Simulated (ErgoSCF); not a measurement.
# B2H4 (SMILES BB), run twice

Wanted: a single-point energy of B2H4, B3P86(VWN5)/DunningDZ.

The calculation is run with ErgoSCF 3.8.

7 further runs of the same task are left out: 3 that didn't finish, 4 set aside as unsound or not needed.

## Step 1: The structure to begin with

B2H4: 6 atoms, total charge 0, spin state singlet. As SMILES, `BB`. Geometry: relaxed at GFN2-xTB.

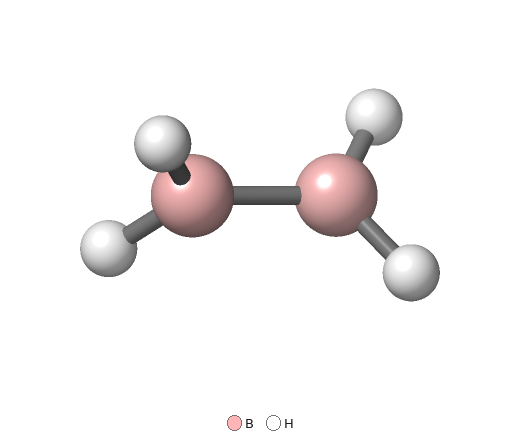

The structure, seen from a chosen angle (boron pink, hydrogen white).

## Step 2: The input as first written

ergo.in reads:

```
set_nthreads(1)
molecule_inline
B     -0.43567636    -1.45380410    -0.15223634
B      0.43191580     1.45561824     0.15066786
H     -2.25482121    -2.27757351     0.81481211
H      0.70488674    -2.93100301    -1.35208014
H     -0.22754192     3.06010910    -1.23346204
H      1.78123695     2.14665329     1.77231744
EOF
tmpdir = "."
basis = "DunningDZ"
XC.type = "LMG"
scf.max_number_of_iterations = 100
charge = 0
scf.output_mulliken_pop = 1
scf.convergence_threshold = 1e-06
scf.use_diagonalization = 1
run "M06-2X"
```

The run is started by

```console
$ ergo ergo.in
```

Log:

```text
INMA ERGO version 3.8
INMA reading input from file ergo.in
INMA B (charge=5.0) -0.435676 -1.453804 -0.152236
INMA B (charge=5.0) 0.431916 1.455618 0.150668
INMA H (charge=1.0) -2.254821 -2.277574 0.814812
INMA H (charge=1.0) 0.704887 -2.931003 -1.352080
INMA H (charge=1.0) -0.227542 3.060109 -1.233462
INMA H (charge=1.0) 1.781237 2.146653 1.772317
INMA  basis := DunningDZ
INMA Basis really set to DunningDZ
INMA  type := LMG
INMA  max_number_of_iterations := 100
INMA  charge := 0
INMA  output_mulliken_pop := 1
INMA  convergence_threshold := 1e-06
INMA  use_diagonalization := 1
INMA running M06-2X
ERMA error in dft_setfunc
```

On the terminal:

```text
Inline main molecule with 6 atoms.
line 18: RUN failed
line 18: Aborted.
```

Run time: 0.82 s. Hardware: 1 thread of Intel Xeon at 2.50GHz (Skylake/Cascade Lake), shared host.

## Step 3: What went wrong

The input was rejected.

The log says `ERMA error in dft_setfunc`. The fault: the input names a functional that the program doesn't know. To mend it: functional B3P86(VWN5) in place of M06-2X.

## Step 4: Second attempt

job.ego reads:

```
set_nthreads(1)
molecule_inline
B     -0.43567636    -1.45380410    -0.15223634
B      0.43191580     1.45561824     0.15066786
H     -2.25482121    -2.27757351     0.81481211
H      0.70488674    -2.93100301    -1.35208014
H     -0.22754192     3.06010910    -1.23346204
H      1.78123695     2.14665329     1.77231744
EOF
scf.use_diagonalization = 1
tmpdir = "."
scf.output_mulliken_pop = 1
scf.convergence_threshold = 1e-06
scf.max_number_of_iterations = 100
basis = "DunningDZ"
XC.type = "LMG"
run "B3P86"
```

The run is started by

```console
$ ergo job.ego
```

Log:

```text
[...]
INDF Weighted mixed functional:
[...]
INSC Energy   1 =        -32.33462069155
[...]
INDE E_LUMO =         -0.06534444784
[...]
INSC Energy   9 =        -52.00677233236  ( diff     -0.000000000051642 )
[...]
RESC CONVERGED after   9 iterations.
RESC FINAL ENERGY:        -52.00677233236
[...]
INSC SCF: dipole_moment_x [atomic units] =      -0.00045309
INSC SCF: dipole_moment_y [atomic units] =      -0.00016330
INSC SCF: dipole_moment_z [atomic units] =      -0.00047796
[...]
```

Run time: 3.9 s. Hardware: 1 thread of Intel Xeon at 2.50GHz (Skylake/Cascade Lake), shared host.

## Step 5: Results

At B3P86(VWN5)/DunningDZ:

| quantity | value |
| --- | --- |
| total energy | -52.00677 Eh |
| dipole moment | 0.00 D |

Mulliken charges run from -0.23 on B1 to +0.12 on H3.
